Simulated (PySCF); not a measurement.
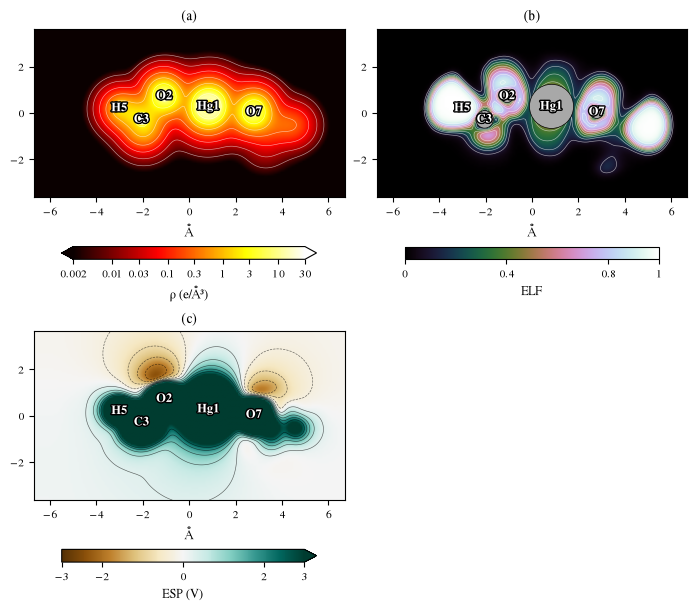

C2H6HgO2 (Hg(OCH3)2). (a) electron density; (b) ELF; (c) molecular electrostatic potential on the plane of atoms O2, C3 and H5. Grey discs cover the atomic cores in the ELF map.

Core potentials replace the inner electrons of Hg.

Level of theory: RKS PBE0, Hg def2-SVP with ECP60, O def2-SVP, C def2-SVP, H def2-SVP; non-relativistic Hamiltonian with scalar-relativistic core potentials where named; density fitting in PySCF 2.14.0.

Input file:

```
mol = gto.M(atom='''
Hg    -0.00000     0.00000    -0.03629
O      1.89467     0.51532     0.08989
C      2.82019     0.06133    -0.85103
H      2.61002     0.40053    -1.88490
H      3.80730     0.47204    -0.57307
H      2.92507    -1.04172    -0.87930
O     -1.89467    -0.51533     0.08983
C     -2.82019    -0.06123    -0.85104
H     -2.61002    -0.40031    -1.88495
H     -3.80730    -0.47198    -0.57313
H     -2.92507     1.04182    -0.87918''',
    basis={'Hg': 'def2-SVP', 'O': 'def2-SVP', 'C': 'def2-SVP', 'H': 'def2-SVP'},
    ecp={'Hg': 'def2-SVP'},
    charge=0, spin=0)
mf = dft.RKS(mol, xc='PBE0')
mf.grids.atom_grid = (75, 302)  # f atoms: at least (60, 302), unpruned
mf = mf.density_fit()  # Hg def2-universal-JKFIT, O def2-universal-JKFIT, C def2-universal-JKFIT, H def2-universal-JKFIT
mf.conv_tol = 1e-09; mf.max_cycle = 55
mf.kernel(dm0)
```

Launched as:

```sh
OMP_NUM_THREADS=2 python run.py
```

### Describe what can be read from this map.

The section cuts through Hg, O, C and H sites.
C–O (1.40 Å): ρ is about 2.1 e/Å³ halfway, with its minimum of 1.8 e/Å³ about 0.5 Å from C; the ELF peaks at about 0.90 between the atoms, as expected for a polar covalent bond.
Hg–O (1.97 Å): ρ is about 0.96 e/Å³ halfway; the ELF peaks at about 0.75 in the valence shell of O, 0.6 Å from its nucleus, and is about 0.20 at the midpoint.
C–H (1.10 Å): ρ is about 1.9 e/Å³ halfway; the ELF climbs to about 1 towards the hydrogen, as it does in any bond to H (a covalent bond by its length).
The ELF also peaks beside O7 and O2, away from the bonds: lone-pair regions.
Outside the dense part of the molecule the potential is most negative (−2.4 V) near O2 and O7.

The PySCF run behind this (11 atoms in its input) needed 36 s on 2 threads of Arm Neoverse V1. The host was shared, so the time is rough.
